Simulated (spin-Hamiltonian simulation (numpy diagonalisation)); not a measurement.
# χT and magnetisation of tetrahedral Co²⁺

Computed from a spin Hamiltonian for tetrahedral Co²⁺ in a powder, as isolated centres without exchange between them. Spin S = 3/2; g = 2.1323, 2.1475 and 2.1576 along x, y and z; D = 140000 MHz; E = 14000 MHz. χ is taken as moment over field at 0.1 T.

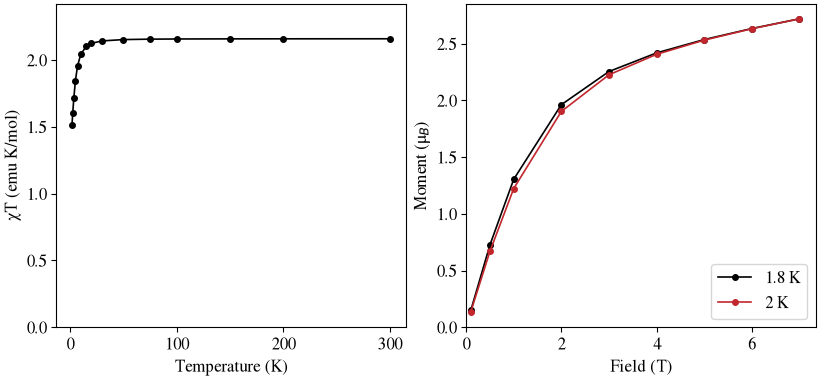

At 300 K χT is 2.159 emu K/mol, an effective moment of 4.16 μ_B. Free spins with S = 3/2 and these g values give the same: N_A μ_B² g² S(S + 1)/3k_B = 2.159. On cooling to 1.8 K it falls by 30 %. Saturation in the field of 0.1 T would account for 0.2 %; the rest comes from the zero-field splitting, which leaves mainly its lowest levels filled. At 1.8 K and 7 T the moment is 2.72 μ_B, short of g S = 3.22 μ_B, since the zero-field splitting holds part of the spins back.
